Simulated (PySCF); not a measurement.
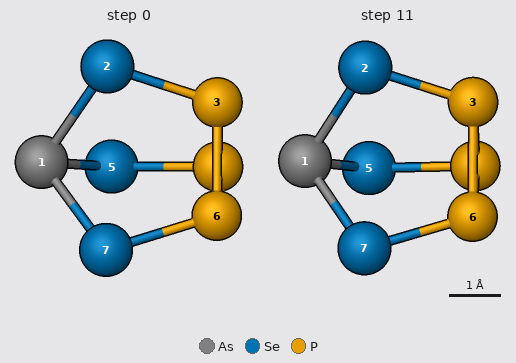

The structure of AsP3Se3 before (left) and after (right) a relaxation, at one scale.

The picture is a ball-and-stick view, seen at a tilt.

The start comes from GFN2-xTB. Its atoms were then displaced at random by about 0.03 Å.

Theory: PBE0-D3(BJ)/def2-SVP geometry optimisation, gas phase in PySCF. 

Summarise the run.

The As atom moves most after the best rigid fit: 0.11 Å. Largest moves by element: As 0.11 Å, P 0.10 Å, Se 0.07 Å. Near-neighbour distances that change, for instance: As–Se 2.503 → 2.376 Å, P–P 2.122 → 2.249 Å, As–Se 2.459 → 2.373 Å, P–Se 2.305 → 2.237 Å. Among the angles between lasting bonds that change: Se–P–P 111.4° → 106.9°, Se–As–Se 93.2° → 96.7°, P–P–P 63.2° → 60.0°. Over 11 geometry steps the energy falls by 0.392 eV. Cost: 6 min on 1 thread of Intel(R) Xeon(R) Platinum 8488C, on a shared host.
